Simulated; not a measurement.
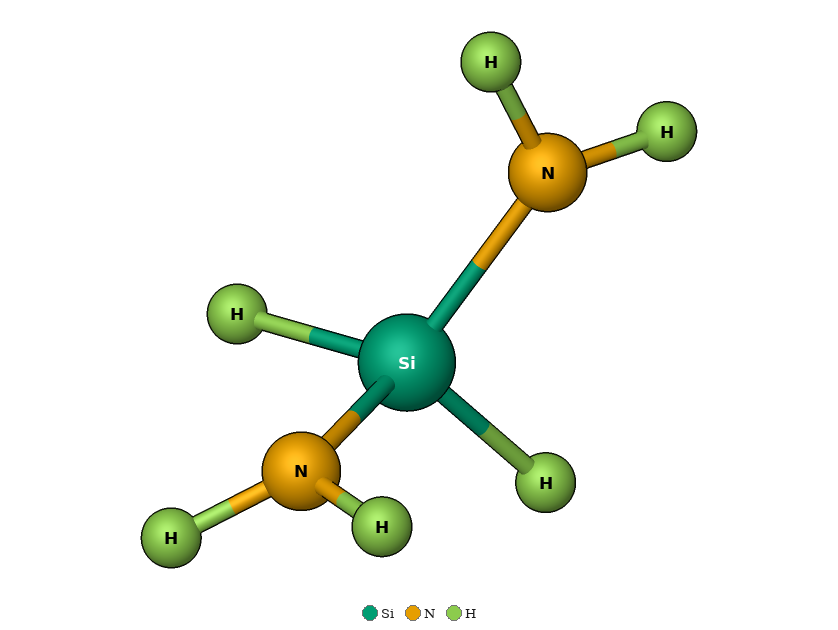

Sticks follow a distance rule. Harmonic vibrations computed with RKS PBE0-D4/def2-TZVP at a stationary point of the same level.

Minimum or transition state?

Answer. A minimum: no imaginary frequency, and the lowest mode lies at 206 cm⁻¹.

List the wavenumbers.

Answer. 21 modes: 206, 252, 334, 348, 422, 599, 682, 814, 821, 889, 901, 981, 987, 1574, 1577, 2172, 2187, 3613, 3614, 3712, 3713 cm⁻¹.

Run time: the PBE0-D4/def2-TZVP vibrational analysis behind this (9 atoms in its input) took 39 s (wall time) on 4 threads of Arm Neoverse V1. The host was shared, so the time is rough. The program was a development build.
